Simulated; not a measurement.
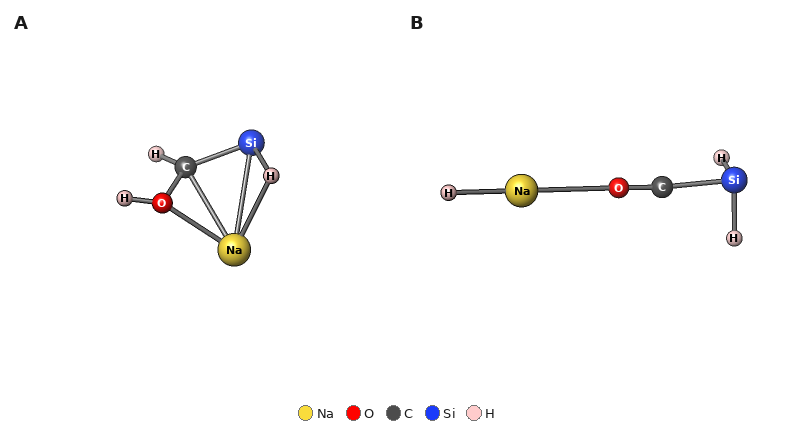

2 stationary structures of one formula. Geometries: PBE0-D4/def2-TZVP. Electronic energies: ωB97M-V/def2-TZVPP, without zero-point energy. No frequency run is at hand to confirm each as a minimum. Each is one conformer, not always the lowest.

Rank them by energy, lowest first.

Answer. A is lowest (C1); B lies 134.1 kJ/mol above it.

Run times: of two timed runs behind this (wB97M-V/def2-TZVPP), the shorter took 9.5 s of wall time and the longer 12 s, on 2 threads of Arm Neoverse V1. Shared hosts; development build.
